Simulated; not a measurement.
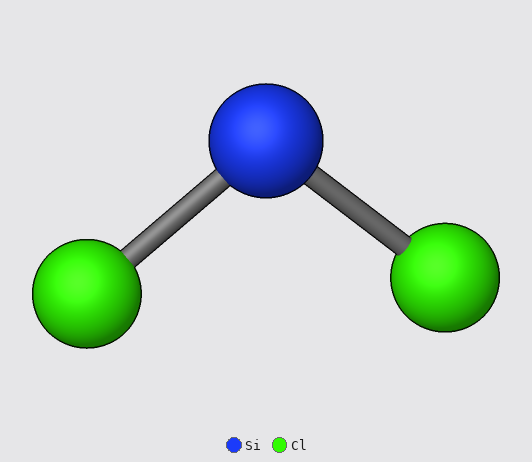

Computed geometry: PBE0-D4/def2-TZVP optimisation. Method: RKS PBE0-D4/def2-TZVP.

> Give the harmonic zero-point energy at this level.

7.4 kJ/mol.

> What is the dipole moment?

0.87 D.

Run time: the PBE0-D4/def2-TZVP vibrational analysis behind this (3 atoms in its input) took 4.5 s of wall time on 4 threads (processor not recorded). The program was a development build.
